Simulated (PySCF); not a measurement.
BSiH₄ClO₂: geometry relaxation

The run: geometry relaxation of BSiH₄ClO₂. Method and program: PBE0-D3(BJ)/def2-SVP geometry optimisation, gas phase (PySCF 2.14.0).

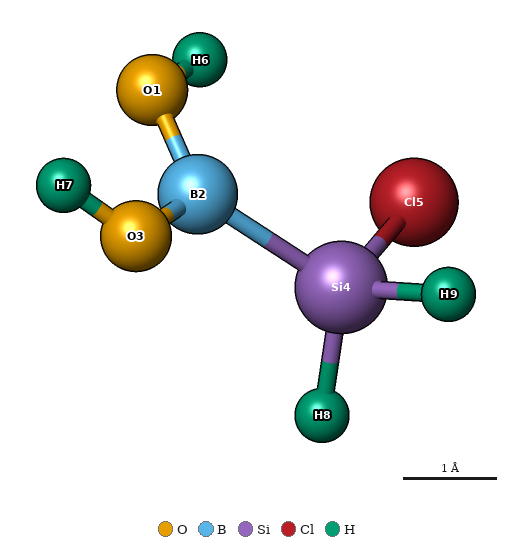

**Figure 1.** The structure as given in the input (ball-and-stick view, seen at a tilt; atoms are numbered from 1 in the order of the input). Bond lengths as drawn: B–O 1.35 to 1.37 Å, B–Si 1.94 Å, Cl–Si 2.06 Å, H–O 0.97 to 0.99 Å and H–Si 1.47 Å.

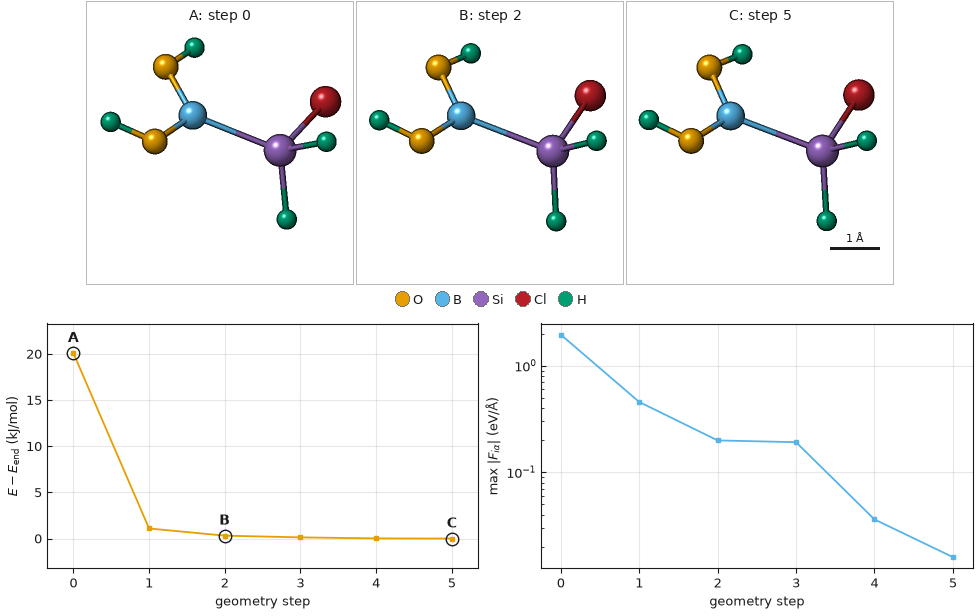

**Figure 2.** Frames of the relaxation (ball-and-stick view, seen at a tilt) above the curves, on which the letters mark them (steps are counted from 0).

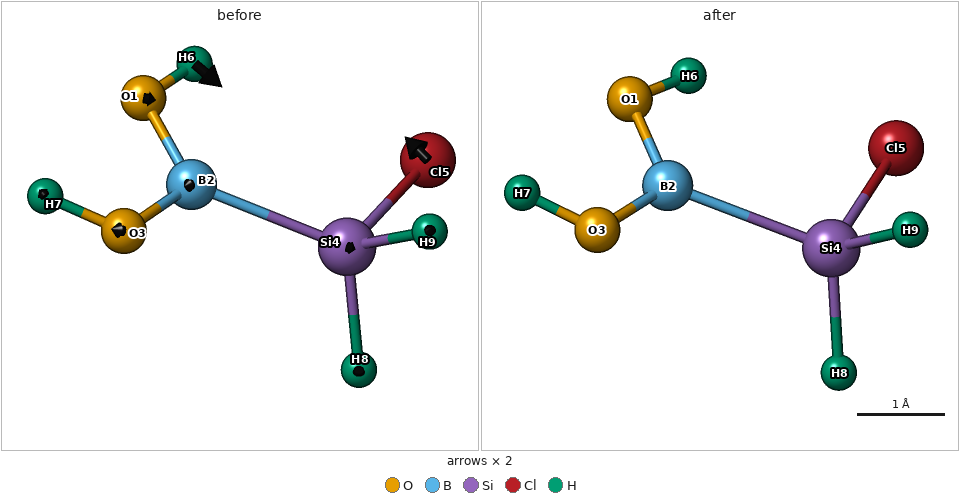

**Figure 3.** Before (left) and after (right) the relaxation, at one scale (ball-and-stick view, seen at a tilt). The black arrows give the displacements, magnified 2 times. The largest move after the best rigid fit is that of H6, 0.21 Å. Largest moves by element: H 0.21 Å, Cl 0.20 Å, O 0.08 Å, B 0.06 Å, Si 0.05 Å. Among the contacts that change: B2–Si4 1.938 → 2.032 Å, Si4–Cl5 2.062 → 2.105 Å, O3–H7 0.991 → 0.966 Å, O1–B2 1.374 → 1.355 Å. Among the angles that change: O1–B2–Si4 126.2° → 119.5°, B2–Si4–Cl5 107.9° → 102.8°, Cl5–Si4–H9 102.4° → 107.4°. Over 5 geometry steps the energy falls by 20.1 kJ/mol. Largest force component: 2 eV/Å at the start, 0.016 eV/Å at the end. (Atoms are counted from 1 in the order of the input.)

These pictures come from the run below.

**The input**
```
{"job": {"xc": "PBE0", "basis": "def2-SVP", "d3": "d3bj", "grid": 2, "kind": "geom", "shake": 0.01}, "charge": 0, "multiplicity": 1}
O      1.381112     0.101180     1.137051
B      0.734328    -0.027654    -0.068245
O      1.507036    -0.189046    -1.157330
Si    -1.184116    -0.017756    -0.344552
Cl    -2.087441     0.224026     1.493295
H      0.805734     0.248107     1.904464
H      2.480113    -0.184005    -0.967265
H     -1.808029    -1.245763    -0.868738
H     -1.784488     1.067764    -1.137230
```

The first line tells a small driver script what to run in PySCF; the rest is the geometry in Å.

Run as:
```bash
OMP_NUM_THREADS=1 python <driver script> task.json out
```

**Output**
```
step   0  E = -926.70984973  max force = 0.038010
step   1  E = -926.71708280  max force = 0.008881
step   2  E = -926.71737923  max force = 0.003868
step   3  E = -926.71744967  max force = 0.003722
step   4  E = -926.71749250  max force = 0.000702
step   5  E = -926.71749882  max force = 0.000311
optimisation converged
```

**Trajectory as extended XYZ (Å, eV, eV/Å), 6 frames, from step=0 to step=5**
```
9
Properties=species:S:1:pos:R:3:forces:R:3 step=0 energy=-25217.05945
O     1.3811    0.1012    1.1370   -0.6214   0.0756  -0.0733
B     0.7343   -0.0277   -0.0683    1.9546   0.0577   0.8888
O     1.5070   -0.1890   -1.1573    1.2599  -0.0753  -0.4345
Si   -1.1841   -0.0178   -0.3446   -1.6101  -0.0032  -0.1712
Cl   -2.0874    0.2240    1.4933   -0.1258   0.0959   0.8890
H     0.8057    0.2481    1.9045    0.0390  -0.0952  -0.3456
H     2.4801   -0.1840   -0.9673   -1.2350   0.0043  -0.0754
H    -1.8080   -1.2458   -0.8687    0.1540  -0.4460  -0.2672
H    -1.7845    1.0678   -1.1372    0.1847   0.3862  -0.4107
9
Properties=species:S:1:pos:R:3:forces:R:3 step=1 energy=-25217.25627
O     1.2967    0.1115    1.1558    0.2246   0.0317   0.0216
B     0.7687   -0.0293   -0.0806    0.0062  -0.0374  -0.1639
O     1.5663   -0.1881   -1.1650   -0.3894   0.0196   0.0340
Si   -1.2316   -0.0201   -0.3511   -0.0799   0.0349   0.1876
Cl   -1.9887    0.2362    1.6116    0.0711  -0.0342  -0.2545
H     0.6250    0.2316    1.8374   -0.1183  -0.0146   0.0431
H     2.4942   -0.1754   -0.9261    0.4567  -0.0045   0.0876
H    -1.7653   -1.2998   -0.8993   -0.0894   0.0004   0.0248
H    -1.7224    1.1098   -1.1915   -0.0815   0.0041   0.0196
9
Properties=species:S:1:pos:R:3:forces:R:3 step=2 energy=-25217.26434
O     1.3093    0.1153    1.1459   -0.0885   0.0285   0.1314
B     0.7714   -0.0284   -0.0882    0.1989  -0.0335  -0.1389
O     1.5903   -0.1842   -1.1557   -0.0068   0.0009  -0.0510
Si   -1.2395   -0.0211   -0.3585   -0.0226   0.0195   0.1163
Cl   -1.9866    0.2389    1.5972    0.0417  -0.0146  -0.0826
H     0.6319    0.2192    1.8276   -0.0158  -0.0005   0.0195
H     2.5242   -0.1720   -0.9017   -0.0863   0.0009   0.0079
H    -1.8010   -1.2983   -0.8882   -0.0128   0.0076   0.0001
H    -1.7571    1.1070   -1.1871   -0.0078  -0.0088  -0.0027
9
Properties=species:S:1:pos:R:3:forces:R:3 step=3 energy=-25217.26625
O     1.2943    0.1203    1.1583    0.0050  -0.0166  -0.0784
B     0.7848   -0.0286   -0.0899   -0.0617  -0.0019  -0.0213
O     1.5952   -0.1830   -1.1632    0.1914   0.0150   0.1345
Si   -1.2299   -0.0218   -0.3586   -0.0068  -0.0009   0.0044
Cl   -1.9652    0.2392    1.5946   -0.0044   0.0039   0.0486
H     0.5973    0.2146    1.8231    0.0077   0.0035  -0.0207
H     2.5319   -0.1726   -0.9124   -0.1472  -0.0004  -0.0423
H    -1.8057   -1.2967   -0.8793    0.0068   0.0044  -0.0119
H    -1.7600    1.1050   -1.1815    0.0093  -0.0071  -0.0128
9
Properties=species:S:1:pos:R:3:forces:R:3 step=4 energy=-25217.26742
O     1.2946    0.1188    1.1527   -0.0113  -0.0013  -0.0008
B     0.7813   -0.0295   -0.0928   -0.0043  -0.0029  -0.0361
O     1.5990   -0.1828   -1.1601    0.0200   0.0024   0.0214
Si   -1.2327   -0.0220   -0.3584   -0.0025  -0.0013   0.0083
Cl   -1.9628    0.2378    1.5985    0.0005   0.0012   0.0142
H     0.5998    0.2167    1.8187    0.0011   0.0012   0.0021
H     2.5308   -0.1707   -0.9027   -0.0032   0.0010  -0.0021
H    -1.8070   -1.2963   -0.8818   -0.0009   0.0019  -0.0034
H    -1.7603    1.1046   -1.1828    0.0006  -0.0023  -0.0036
9
Properties=species:S:1:pos:R:3:forces:R:3 step=5 energy=-25217.26759
O     1.2913    0.1188    1.1510   -0.0104   0.0006   0.0071
B     0.7812   -0.0299   -0.0957    0.0079  -0.0009  -0.0160
O     1.6036   -0.1822   -1.1591   -0.0047  -0.0002  -0.0018
Si   -1.2333   -0.0227   -0.3588    0.0020  -0.0022  -0.0042
Cl   -1.9574    0.2372    1.6006   -0.0021   0.0009   0.0085
H     0.5952    0.2167    1.8157    0.0017   0.0003   0.0020
H     2.5339   -0.1688   -0.8978    0.0080   0.0012   0.0036
H    -1.8095   -1.2962   -0.8819   -0.0013   0.0005   0.0003
H    -1.7621    1.1037   -1.1827   -0.0011  -0.0003   0.0004
```

**Summary**

| quantity | value |
| --- | --- |
| outcome | converged |
| total energy | −926.717499 hartree |
| dipole moment | 1.36 D |
| point group | Cs |
| hardware | 1 CPU thread, shared host |
| wall time | 27 s |
| peak memory | 0.5 GiB |

Hardware: one thread of Arm Neoverse V1. The machine was shared with other jobs.
